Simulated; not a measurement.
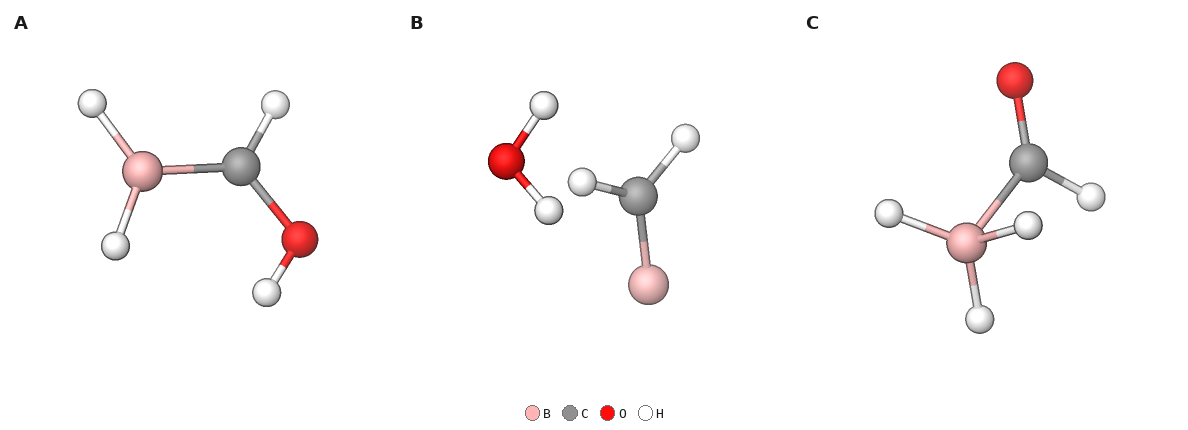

3 stationary structures of one formula. Charge 0, doublet. Geometries: PBE-D4/def2-SVP. Electronic energies: PBE-D4/def2-SVP, without zero-point energy. No frequency run is at hand to confirm each as a minimum. Each is one conformer, not always the lowest.

Which structure is the most stable?

A is lowest (Cs); C lies 70.5 kJ/mol above it (C1), B lies 280.3 kJ/mol above it (C1).

Run times: 3 timed runs behind this (inputs of 7 atoms) needed 21 to 31 s of wall time each, on 2 threads of Arm Neoverse V1. The hosts were shared with other jobs. The program was a development build.
